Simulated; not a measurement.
# Layer-resolved density of states of 12 layers of CaO(110)

The density of states of 12 layers of CaO(110), projected onto the atoms of each layer (PBE, 8 × 6 k-points in the plane). Symbols along the top name the layers, the dashed line is the valence edge. The brightest or darkest 1 % of values share one colour.

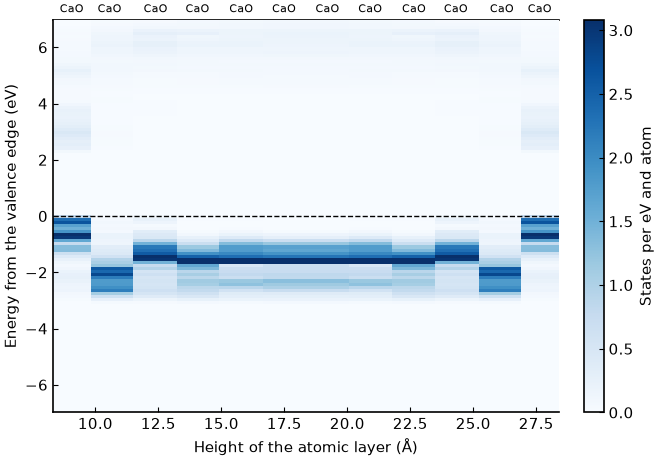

On this mesh of k-points the gap is 2.25 eV, and no layer has states in it.

Values given without a source come from calculations.

Cost of the run (SCF and DOS, PBE, CaO, 24 atoms, k-mesh 8×6×1, cutoff 420 eV): 91 s of wall time on 4 threads of Arm Neoverse V1, shared host.
